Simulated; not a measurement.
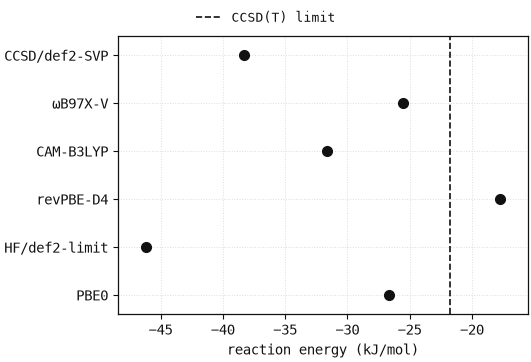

Electronic reaction energy of C₂H₇AlClN (C[NH][Al]([CH3])[Cl]) + H₂ ([H][H]) → CH₅AlClN (C[NH][AlH][Cl]) + CH₄ (C) (SMILES in brackets) at several levels (functionals in def2-TZVPP unless a basis is named), isolated molecules at PBE0-D4 triple-zeta geometries, minima by their frequencies, no zero-point or thermal terms. The line is frozen-core CCSD(T) at the basis limit (MP2 extrapolated from triple and quadruple zeta, plus CCSD(T) less MP2 in a smaller set). No dispersion term is added to CAM-B3LYP and PBE0. The distance of CCSD/def2-SVP to the limit includes basis error.

**What range do the values span, the line included?**

From −46.2 kJ/mol (HF/def2-limit) to −17.8 kJ/mol (revPBE-D4).

**What do zero-point energy and temperature add?**

Zero-point change 15.4 kJ/mol; at 298.15 K and 1 bar the CCSD(T) limit plus thermal terms gives an enthalpy of reaction of −10.7 and a free energy of −12.3 kJ/mol (harmonic PBE0-D4 modes, ideal gas).

Known limits of this run: one conformer of each flexible molecule.
